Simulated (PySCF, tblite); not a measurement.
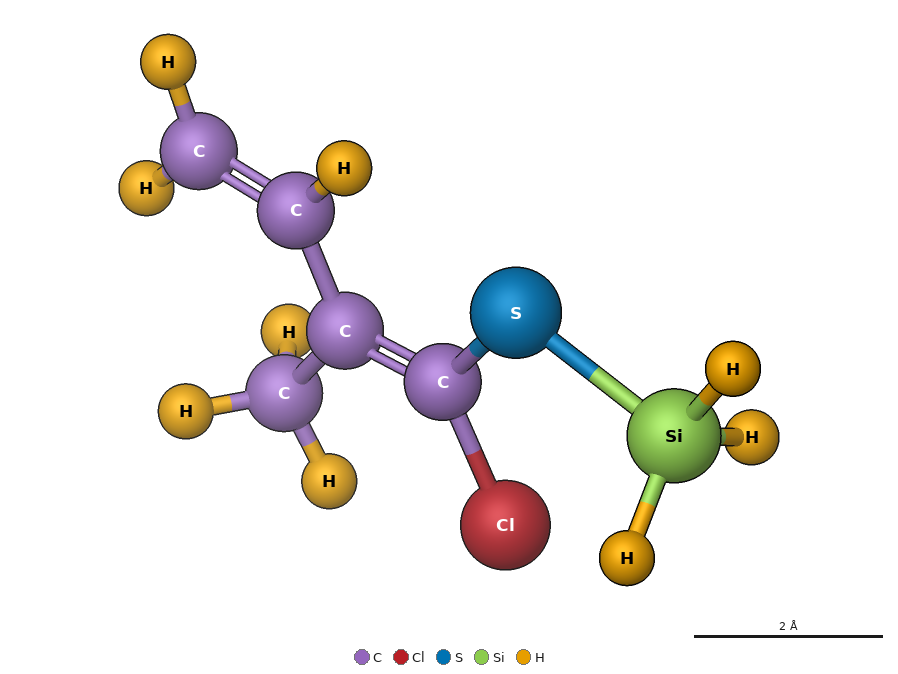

The picture shows a molecular structure as a ball-and-stick model. Double and triple bonds are drawn as two and three sticks.

Computed geometry: GFN2-xTB optimisation. A GFN2-xTB frequency run at this geometry shows a minimum.

**What is the molecular formula?**

C₅H₉ClSSi, 17 atoms: 5 carbon, 9 hydrogen, 1 chlorine, 1 sulfur and 1 silicon.

**What is its SMILES?**

C=C/C(C)=C(/Cl)S[SiH3]

**Name functional groups in it.**

Among them: alkene, C–Cl bond, Si–H bond.

More results for the same structure follow; atom numbers are the same in all pictures, views and colours differ.

Geometry

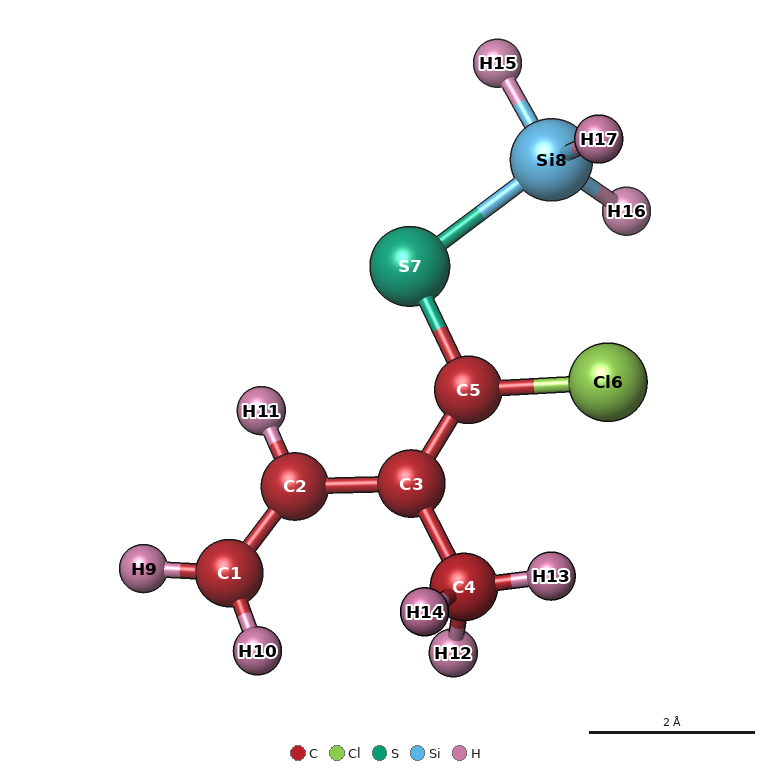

Atoms carry their numbers in the input. A GFN2-xTB frequency run at this geometry shows a minimum.

What are the angles C1–C2–C3, C1–C2–H11, C2–C1–H9, C2–C1–H10, C2–C3–C4, C2–C3–C5, C3–C4–H13, C3–C5–Cl6, C3–C5–S7, C4–C3–C5, S7–Si8–H15, S7–Si8–H16?

```json
{"angle": "C1–C2–C3", "degrees": "125.5"}
{"angle": "C1–C2–H11", "degrees": "119.3"}
{"angle": "C2–C1–H9", "degrees": "120.9"}
{"angle": "C2–C1–H10", "degrees": "123.0"}
{"angle": "C2–C3–C4", "degrees": "118.0"}
{"angle": "C2–C3–C5", "degrees": "119.6"}
{"angle": "C3–C4–H13", "degrees": "111.9"}
{"angle": "C3–C5–Cl6", "degrees": "121.4"}
{"angle": "C3–C5–S7", "degrees": "123.9"}
{"angle": "C4–C3–C5", "degrees": "122.4"}
{"angle": "S7–Si8–H15", "degrees": "99.5"}
{"angle": "S7–Si8–H16", "degrees": "108.1"}
```

Quadrupole coupling

A GFN2-xTB frequency run at this geometry shows a minimum. Electric field gradients from the ground-state density, PBE0/pcSseg-1 (PySCF 2.14.0), non-relativistic apart from any core potentials.

Give the largest field-gradient component, the quadrupole coupling constant and the asymmetry for 35Cl at Cl6 (Q = −81.7 mb), 33S at S7 (Q = −67.81 mb), 2H at H9 (Q = 2.86 mb), 2H at H10 (Q = 2.86 mb), 2H at H11 (Q = 2.86 mb), 2H at H12 (Q = 2.86 mb).

```
atom  V_zz (a.u.)  e²qQ/h (MHz)     η
 Cl6        3.800         −73.0  0.04
  S7        2.246         −35.8  0.86
  H9        0.339         0.228  0.05
 H10        0.338         0.227  0.06
 H11        0.318         0.214  0.10
 H12        0.311         0.209  0.02
```

Electronic properties

A GFN2-xTB frequency run at this geometry shows a minimum. Method: CAM-B3LYP/def2-SVPD, gas phase (PySCF 2.14.0). Excitations: vertical, linear response.

**What is the lowest vertical singlet excitation?**

4.78 eV.

**Estimate the HOMO energy (Kohn–Sham orbital).**

−7.33 eV.

**What is the LUMO energy (Kohn–Sham orbital)?**

−0.07 eV.

**What is the dipole moment?**

0.55 D.

NMR shielding

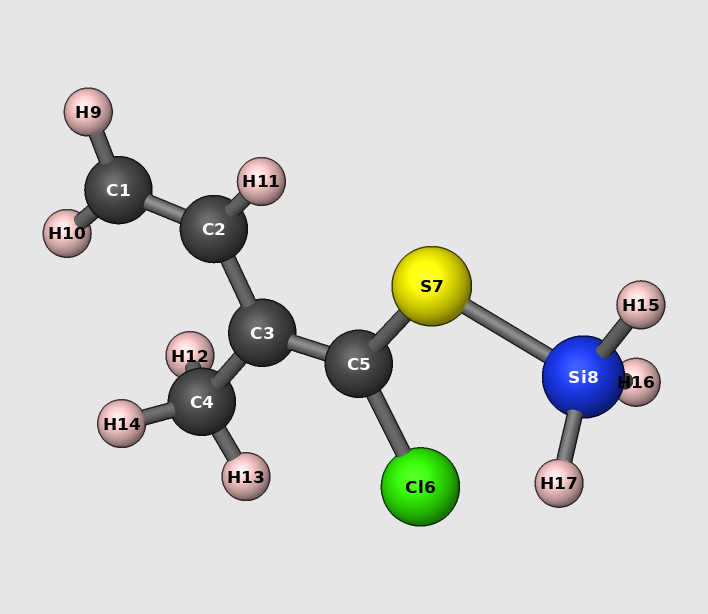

A GFN2-xTB frequency run at this geometry shows a minimum. Level of theory: GIAO PBE0/pcSseg-1 NMR shielding, non-relativistic, gas phase (PySCF 2.14.0). Principal shieldings σ11 ≤ σ22 ≤ σ33, span Ω = σ33 − σ11, skew κ = 3(σiso − σ22)/Ω.

Give the shielding tensors of the S atoms.

```tsv
atom	σ11	σ22	σ33	σiso	Ω	κ
S7	353.7	391.4	855.7	533.6	501.9	0.85
```

Shieldings and span in ppm.

The geometry is semi-empirical. Around Si such bond lengths and angles can be off by a tenth of an ångström or more and by several degrees, and values that hang on the shape move with them.

Wall time of the runs with 17 atoms in the input: PBE0/pcSseg-1 NMR shielding in PySCF, 67 s; TDDFT CAM-B3LYP/def2-SVPD in PySCF, 2.5 min. They ran on one thread of Arm Neoverse N1. This isn't a like-for-like benchmark. The hosts were shared, so the times are rough.
